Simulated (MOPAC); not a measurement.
## Run report: C$_{2}$H$_{7}$FSSi, frequency calculation (part 1 of 3)

System: C$_{2}$H$_{7}$FSSi.
Method: AM1, closed shell (MOPAC 23.2.5).

The geometry was optimised with AM1.

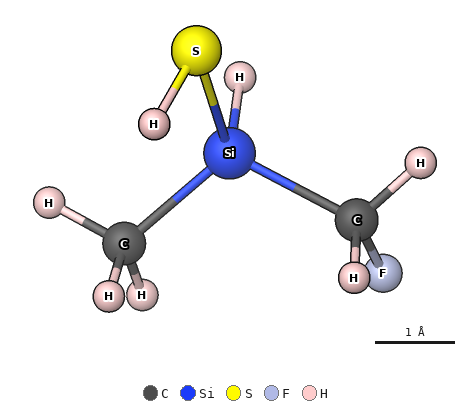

Figure 1. The structure as given in the input (ball-and-stick view, seen at a tilt).

## Summary

| quantity | value |
| --- | --- |
| outcome | converged |
| heat of formation | −73.22 kcal/mol |
| basis functions | 27 |
| zero-point energy | 0.082579 hartree |
| wavenumbers, lowest and highest | 14 and 3163 cm⁻¹ |
| hardware | 1 thread of Arm Neoverse N1, 98 GiB of memory available, shared host |
| peak memory | 0.073 GiB |

MOPAC's energies along a path are heats of formation.

## Input file (run.mop)
```
FORCE THERMO(298,398,100) AM1 AUX(PRECISION=9) THREADS=1
job C2H7FSSi

C     -1.373108 +1     0.502163 +1     0.616691 +1
Si     0.271543 +1     0.535543 +1    -0.110868 +1
S      1.908306 +1     0.685253 +1     1.520818 +1
C      0.618915 +1    -0.959282 +1    -1.148474 +1
F     -0.262773 +1    -0.990858 +1    -2.210492 +1
H     -1.606999 +1     1.443026 +1     1.169380 +1
H     -1.513552 +1    -0.342141 +1     1.331435 +1
H     -2.154226 +1     0.387405 +1    -0.175384 +1
H      0.479532 +1     1.733227 +1    -0.920620 +1
H      1.357013 +1    -0.132811 +1     2.404063 +1
H      1.666156 +1    -0.944203 +1    -1.553685 +1
H      0.510428 +1    -1.913725 +1    -0.568243 +1
```

Command:
```bash
mopac run.mop
```

## The program's output
```
MOPAC v23.2.5
AM1 CALCULATION RESULTS

 *  AM1        - The AM1 Hamiltonian to be used
 *  FORCE      - FORCE CALCULATION SPECIFIED
 *  THREADS=1  - MULTI-THREADING NOT USED
 *  AUX        - OUTPUT AUXILIARY INFORMATION
 *  THERMO     - THERMODYNAMIC QUANTITIES TO BE CALCULATED
FORCE THERMO(298,398,100) AM1 AUX(PRECISION=9) THREADS=1
 job C2H7FSSi

   ATOM   CHEMICAL          X               Y               Z
  NUMBER   SYMBOL      (ANGSTROMS)     (ANGSTROMS)     (ANGSTROMS)

     1       C         -1.37310800  *   0.50216300  *   0.61669100  *
     2      Si          0.27154300  *   0.53554300  *  -0.11086800  *
     3       S          1.90830600  *   0.68525300  *   1.52081800  *
     4       C          0.61891500  *  -0.95928200  *  -1.14847400  *
     5       F         -0.26277300  *  -0.99085800  *  -2.21049200  *
     6       H         -1.60699900  *   1.44302600  *   1.16938000  *
     7       H         -1.51355200  *  -0.34214100  *   1.33143500  *
     8       H         -2.15422600  *   0.38740500  *  -0.17538400  *
     9       H          0.47953200  *   1.73322700  *  -0.92062000  *
    10       H          1.35701300  *  -0.13281100  *   2.40406300  *
    11       H          1.66615600  *  -0.94420300  *  -1.55368500  *
    12       H          0.51042800  *  -1.91372500  *  -0.56824300  *

          CARTESIAN COORDINATES

    NO.       ATOM           X           Y           Z

     1         C         -1.3731      0.5022      0.6167
     2        Si          0.2715      0.5355     -0.1109
     3         S          1.9083      0.6853      1.5208
     4         C          0.6189     -0.9593     -1.1485
     5         F         -0.2628     -0.9909     -2.2105
     6         H         -1.6070      1.4430      1.1694
     7         H         -1.5136     -0.3421      1.3314
     8         H         -2.1542      0.3874     -0.1754
     9         H          0.4795      1.7332     -0.9206
    10         H          1.3570     -0.1328      2.4041
    11         H          1.6662     -0.9442     -1.5537
    12         H          0.5104     -1.9137     -0.5682

           Empirical Formula: C2 H7 Si S F  =    12 atoms

      MOLECULAR POINT GROUP   :   C1

      RHF CALCULATION, NO. OF DOUBLY OCCUPIED LEVELS = 16

          HEAT OF FORMATION =     -73.221741 KCALS/MOLE

          CARTESIAN COORDINATE DERIVATIVES

   NUMBER  ATOM         X            Y            Z

     1       C     -0.004458    -0.013736    -0.006800
     2      Si     -0.004855    -0.006457     0.001878
     3       S      0.001529     0.015037    -0.003959
     4       C     -0.022519    -0.010179    -0.008578
     5       F      0.002499     0.050795     0.003313
     6       H     -0.017531    -0.008618    -0.014819
     7       H      0.006946    -0.017608     0.003955
     8       H      0.013489     0.022446    -0.000405
     9       H      0.003326    -0.004815     0.009139
    10       H      0.012834    -0.006169     0.010872
    11       H      0.000837    -0.012674    -0.009888
    12       H      0.007904    -0.008023     0.015293

 DIPOLE           X         Y         Z       TOTAL
 POINT-CHG.    -0.831    -0.085    -0.279     0.881
 HYBRID        -1.232    -0.173     1.232     1.751
 SUM           -2.063    -0.258     0.952     2.287

          GRADIENT NORM =   0.08105

          MOLECULAR WEIGHT =  110.22

          ROTATIONAL CONSTANTS IN CM(-1)

          A =    0.15515359   B =    0.05481007   C =    0.04372925

           PRINCIPAL MOMENTS OF INERTIA IN UNITS OF 10**(-40)*GRAM-CM**2

          A =      180.4196   B =      510.7228   C =      640.1379

          ORIENTATION OF MOLECULE IN FORCE CALCULATION

    NO.       ATOM         X         Y         Z

     1          C      -1.9453   -0.1527   -0.4314
     2         Si      -0.1466   -0.1527   -0.4314
     3          S       0.6928    2.0058   -0.4314
     4          C       0.5630   -1.0533    1.0237
     5          F       0.1858   -2.3801    0.9657
     6          H      -2.3653    0.3163   -1.3528
     7          H      -2.3785    0.3910    0.4405
     8          H      -2.3413   -1.1977   -0.3888
     9          H       0.3933   -0.7340   -1.6577
    10          H      -0.1838    2.5396    0.4054
    11          H       1.6847   -1.0006    1.0328
    12          H       0.2114   -0.6264    2.0002

    FIRST DERIVATIVES WILL BE USED IN THE CALCULATION OF SECOND DERIVATIVES

          ESTIMATED TIME TO COMPLETE CALCULATION =        0.56 SECONDS

    FOR POINT-GROUP C1   THERE ARE   1 UNIQUE SYMMETRY FUNCTIONS.

 STEP:   1 TIME =     0.01 SECS, INTEGRAL =      0.01 TIME LEFT: 172799.98
 STEP:   2 TIME =     0.01 SECS, INTEGRAL =      0.02 TIME LEFT: 172799.98
 STEP:   3 TIME =     0.00 SECS, INTEGRAL =      0.02 TIME LEFT: 172799.98
 STEP:   4 TIME =     0.01 SECS, INTEGRAL =      0.02 TIME LEFT: 172799.97
 STEP:   5 TIME =     0.01 SECS, INTEGRAL =      0.03 TIME LEFT: 172799.96
 STEP:   6 TIME =     0.00 SECS, INTEGRAL =      0.03 TIME LEFT: 172799.96
 STEP:   7 TIME =     0.01 SECS, INTEGRAL =      0.04 TIME LEFT: 172799.95
 STEP:   8 TIME =     0.01 SECS, INTEGRAL =      0.05 TIME LEFT: 172799.95
 STEP:   9 TIME =     0.00 SECS, INTEGRAL =      0.05 TIME LEFT: 172799.95
 STEP:  10 TIME =     0.01 SECS, INTEGRAL =      0.05 TIME LEFT: 172799.94
 STEP:  11 TIME =     0.01 SECS, INTEGRAL =      0.06 TIME LEFT: 172799.93
 STEP:  12 TIME =     0.00 SECS, INTEGRAL =      0.06 TIME LEFT: 172799.93
 STEP:  13 TIME =     0.01 SECS, INTEGRAL =      0.07 TIME LEFT: 172799.92
 STEP:  14 TIME =     0.01 SECS, INTEGRAL =      0.08 TIME LEFT: 172799.91
 STEP:  15 TIME =     0.01 SECS, INTEGRAL =      0.09 TIME LEFT: 172799.91
 STEP:  16 TIME =     0.00 SECS, INTEGRAL =      0.09 TIME LEFT: 172799.91
 STEP:  17 TIME =     0.01 SECS, INTEGRAL =      0.09 TIME LEFT: 172799.90
 STEP:  18 TIME =     0.00 SECS, INTEGRAL =      0.09 TIME LEFT: 172799.90
 STEP:  19 TIME =     0.01 SECS, INTEGRAL =      0.10 TIME LEFT: 172799.89
 STEP:  20 TIME =     0.01 SECS, INTEGRAL =      0.11 TIME LEFT: 172799.88
 STEP:  21 TIME =     0.00 SECS, INTEGRAL =      0.11 TIME LEFT: 172799.88
 STEP:  22 TIME =     0.01 SECS, INTEGRAL =      0.12 TIME LEFT: 172799.88
 STEP:  23 TIME =     0.00 SECS, INTEGRAL =      0.12 TIME LEFT: 172799.88
 STEP:  24 TIME =     0.01 SECS, INTEGRAL =      0.12 TIME LEFT: 172799.87
 STEP:  25 TIME =     0.01 SECS, INTEGRAL =      0.13 TIME LEFT: 172799.86
 STEP:  26 TIME =     0.00 SECS, INTEGRAL =      0.13 TIME LEFT: 172799.86
 STEP:  27 TIME =     0.01 SECS, INTEGRAL =      0.14 TIME LEFT: 172799.85
 STEP:  28 TIME =     0.01 SECS, INTEGRAL =      0.15 TIME LEFT: 172799.84
 STEP:  29 TIME =     0.00 SECS, INTEGRAL =      0.15 TIME LEFT: 172799.84
 STEP:  30 TIME =     0.01 SECS, INTEGRAL =      0.16 TIME LEFT: 172799.84
 STEP:  31 TIME =     0.00 SECS, INTEGRAL =      0.16 TIME LEFT: 172799.84
 STEP:  32 TIME =     0.01 SECS, INTEGRAL =      0.16 TIME LEFT: 172799.83
 STEP:  33 TIME =     0.01 SECS, INTEGRAL =      0.17 TIME LEFT: 172799.82
 STEP:  34 TIME =     0.00 SECS, INTEGRAL =      0.17 TIME LEFT: 172799.82
 STEP:  35 TIME =     0.01 SECS, INTEGRAL =      0.18 TIME LEFT: 172799.81
 STEP:  36 TIME =     0.00 SECS, INTEGRAL =      0.18 TIME LEFT: 172799.81

(To convert to Hartree/Bohr^2, multiply by (10^(-21) x N x a0^2)/(4.184 x 627.51) =  0.0642)

           FORCE MATRIX IN MILLIDYNES/ANGSTROM

                  C  1      Si  2       S  3       C  4       F  5       H  6
 ------------------------------------------------------------------------------
     C    1  11.578740
    Si    2   1.642010   6.710415
     S    3   0.226444   1.667076   3.473359
     C    4   0.245040   1.155351   0.148376  13.434170
     F    5   0.034681   0.909831   0.059339   8.190583  10.117305
     H    6   4.628606   0.461789   0.013194   0.045630   0.006166   5.408088
     H    7   4.643523   0.454011   0.011836   0.014082   0.003727   0.577721
     H    8   4.560427   0.473619   0.039397   0.018188   0.010118   0.576094
     H    9   0.209019   2.655426   0.127104   0.198949   0.029496   0.016799
     H   10   0.033982   0.194862   2.434940   0.011956   0.007645   0.004682
     H   11   0.044324   0.419299   0.010051   4.391340   0.968069   0.008477
     H   12   0.020610   0.412770   0.007034   4.401003   0.977705   0.003654

                  H  7       H  8       H  9       H 10       H 11       H 12
 ------------------------------------------------------------------------------
     H    7   5.421791
     H    8   0.579734   5.345158
     H    9   0.038451   0.014536   2.858371
     H   10   0.003343   0.007331   0.047176   2.428962
     H   11   0.003110   0.003533   0.015386   0.001992   5.277822
     H   12   0.001261   0.002202   0.034780   0.002727   0.559097   5.290541

          HEAT OF FORMATION =     -73.221741 KCALS/MOLE

          ZERO POINT ENERGY      51.819 KCAL/MOL

           NORMAL COORDINATE ANALYSIS (Total motion = 1 Angstrom)

   Root No.       1         2         3         4         5         6         7         8

                 1 A       2 A       3 A       4 A       5 A       6 A       7 A       8 A

                  14.4      94.6     104.2     116.9     157.3     194.4     298.8     462.7

           1   -0.0241   -0.0079    0.0025   -0.0411    0.0205   -0.0275    0.0163    0.0476
           2    0.0368   -0.0261   -0.0184    0.0116    0.0986    0.0023    0.0143    0.0157
           3   -0.0084   -0.0112    0.0063   -0.0301   -0.0219   -0.0593   -0.0076    0.0029
           4   -0.0239   -0.0084    0.0025   -0.0415    0.0202   -0.0271    0.0113    0.0237
           5    0.0002    0.0045    0.0073   -0.0096   -0.0251    0.0168   -0.0256    0.1124
           6    0.0186   -0.0037    0.0072   -0.0406   -0.0046    0.0548    0.0377    0.0103
           7    0.0172    0.0029    0.0015    0.0217   -0.0431    0.0076   -0.0250   -0.0365
           8   -0.0157   -0.0007    0.0064   -0.0329    0.0009    0.0045   -0.0686   -0.0971
           9   -0.0140   -0.0077   -0.0071    0.0460   -0.0051   -0.0144    0.0078   -0.0048
          10   -0.0652   -0.0047   -0.0119    0.0184    0.0138    0.0448    0.0584   -0.0332
          11    0.0184    0.0122   -0.0020    0.0389   -0.0242   -0.0270    0.0751   -0.0081
          12    0.0497   -0.0002    0.0092   -0.0422    0.0007   -0.0048    0.0376   -0.0431
          13    0.0810    0.0012   -0.0047    0.0450    0.0133    0.0089   -0.0323    0.0110
          14   -0.0193    0.0104   -0.0032    0.0295   -0.0246   -0.0171    0.1019   -0.0188
          15   -0.0378    0.0096   -0.0188    0.0418    0.0261    0.0020   -0.0950    0.0259
          16   -0.0006   -0.0103   -0.0039   -0.0372    0.0758    0.0485    0.0715    0.0002
          17    0.0749    0.0784   -0.2217   -0.0784    0.1010   -0.0089    0.0364   -0.0216
          18    0.0001    0.0429   -0.0940   -0.0780   -0.0469   -0.1008   -0.0230    0.0062
          19   -0.0252   -0.0218   -0.0081   -0.0328    0.0558   -0.1069    0.0009    0.0060
          20    0.0183   -0.1382    0.1616    0.1081    0.1739    0.0073    0.0267   -0.0221
          21    0.0025    0.0516   -0.1113   -0.0862   -0.0509   -0.1029   -0.0230    0.0063
          22   -0.0478    0.0098    0.0213   -0.0553   -0.0746   -0.0234   -0.0262    0.1348
          23    0.0443   -0.0379   -0.0165    0.0215    0.1373   -0.0002    0.0301   -0.0193
          24   -0.0486   -0.1398    0.2306    0.0790    0.0133   -0.0858   -0.0317    0.0085
          25   -0.0157    0.0022    0.0123   -0.0612    0.0089   -0.0079    0.0178    0.0784
          26   -0.0365    0.0264    0.0117   -0.0046   -0.0347    0.0356   -0.1183    0.2786
          27    0.0397   -0.0095    0.0092   -0.0512   -0.0040    0.0499    0.0842   -0.0496
          28    0.0191    0.2985    0.1070   -0.0014    0.0449    0.0323   -0.0233   -0.0170
          29    0.0183   -0.0938   -0.0239   -0.0313   -0.0951    0.0681   -0.0974   -0.0273
          30   -0.0338    0.3606    0.1226    0.0210    0.1490   -0.0301    0.0296   -0.0255
          31   -0.0716   -0.0048   -0.0126    0.0187    0.0145    0.0481    0.0598   -0.0322
          32    0.1372    0.0165    0.0035    0.0628   -0.0264   -0.0561    0.0154    0.0150
          33    0.1581   -0.0016    0.0304   -0.0969   -0.0080   -0.1095    0.0242   -0.0352
          34   -0.2042   -0.0057   -0.0326    0.0581    0.0223    0.1485    0.0988   -0.0480
          35   -0.0572    0.0167   -0.0192    0.0789   -0.0091   -0.0386    0.0173    0.0155
          36    0.0327   -0.0024    0.0092   -0.0448   -0.0026    0.0364    0.0739   -0.0548

   Root No.       9        10        11        12        13        14        15        16

                 9 A      10 A      11 A      12 A      13 A      14 A      15 A      16 A

                 563.0     603.1     632.6     677.3     710.1     800.4     838.0     859.9

           1    0.0164   -0.0576    0.0240    0.1007   -0.0487    0.0141   -0.0049    0.0033
           2   -0.0038    0.0024    0.0008    0.0059    0.0016   -0.0093    0.0579   -0.0053
           3    0.0032   -0.0085   -0.0041   -0.0020    0.0015    0.0060   -0.0052   -0.0608
           4   -0.0080    0.0003   -0.0166   -0.0486    0.0395   -0.0250   -0.0035    0.0000
           5   -0.0349    0.0198    0.0058    0.0070    0.0089    0.0103   -0.0203    0.0011
           6    0.0130   -0.0431   -0.0035   -0.0239   -0.0029    0.0034    0.0033    0.0215
           7   -0.0037   -0.0027    0.0009   -0.0078   -0.0150    0.0017   -0.0009   -0.0001
           8   -0.0006   -0.0084    0.0013   -0.0037   -0.0115    0.0008    0.0011    0.0002
           9    0.0013    0.0007    0.0006    0.0054    0.0087   -0.0003   -0.0001   -0.0003
          10   -0.0120    0.0564   -0.0310    0.0182   -0.0029    0.0521    0.0134    0.0104
          11    0.0150   -0.0276    0.0062   -0.0115    0.0007   -0.0149   -0.0011   -0.0015
          12   -0.0251    0.0926   -0.0087    0.0472   -0.0243   -0.0365   -0.0072   -0.0091
          13   -0.0008   -0.0038    0.0056   -0.0015    0.0004   -0.0068   -0.0016   -0.0013
          14    0.0095   -0.0044   -0.0051   -0.0036   -0.0017    0.0002    0.0022    0.0016
          15   -0.0033   -0.0044    0.0005   -0.0019    0.0030    0.0054   -0.0004    0.0004
          16    0.0303   -0.1142   -0.0640    0.0738   -0.0300    0.0646   -0.1767   -0.2742
          17    0.0291    0.0139    0.0023   -0.0125   -0.0015    0.0175   -0.0802   -0.0009
          18    0.0120    0.0275    0.0386   -0.0065   -0.0047   -0.0087    0.0121    0.0827
          19    0.0722    0.0338    0.0967    0.0504   -0.0498    0.0105   -0.1503    0.2964
          20    0.0331    0.0152    0.0008   -0.0121   -0.0007    0.0170   -0.0841    0.0150
          21    0.0122    0.0302    0.0382   -0.0109   -0.0028   -0.0096    0.0034    0.0880
          22   -0.0712   -0.0720    0.0197    0.1143   -0.0253   -0.0565    0.3212   -0.0105
          23    0.0315    0.0134    0.0019   -0.0081   -0.0033    0.0181   -0.0816    0.0061
          24    0.0165    0.0273    0.0343   -0.0074   -0.0036   -0.0093    0.0094    0.0753
          25    0.1915    0.1977    0.2839   -0.1756   -0.0613    0.1288    0.0736   -0.1226
          26    0.2946    0.1145   -0.1740   -0.0768   -0.2569   -0.0884    0.0306   -0.0103
          27   -0.0512    0.0028    0.2139   -0.0386    0.0778    0.1145    0.0153   -0.0323
          28    0.1130    0.0260    0.0000    0.1049    0.1833   -0.0126    0.0093    0.0006
          29    0.2420    0.0549   -0.0119    0.2172    0.3685   -0.0309    0.0129   -0.0035
          30   -0.0346   -0.0103    0.0083   -0.0165   -0.0216    0.0041    0.0021    0.0026
          31   -0.0108    0.0504   -0.0246    0.0144   -0.0022    0.0386    0.0111    0.0088
          32    0.0239   -0.0596    0.0238   -0.0159   -0.0033   -0.0399   -0.0056   -0.0064
          33   -0.0060    0.0892   -0.1651    0.0155    0.0139    0.2377    0.0537    0.0493
          34   -0.0203    0.0427    0.1020    0.0308   -0.0308   -0.1926   -0.0355   -0.0342
          35    0.0259   -0.0538   -0.0324   -0.0329    0.0194    0.0781    0.0194    0.0146
          36   -0.0297    0.0903    0.0504    0.0554   -0.0397   -0.1527   -0.0307   -0.0281

   Root No.      17        18        19        20        21        22        23        24

                17 A      18 A      19 A      20 A      21 A      22 A      23 A      24 A

                1227.4    1303.2    1370.2    1374.7    1379.6    1383.3    1454.6    2048.8
```

The MOPAC run behind this (12 atoms in its input) took 0.22 s of wall time on one thread of Arm Neoverse N1. The machine was shared with other jobs, which can slow a run.
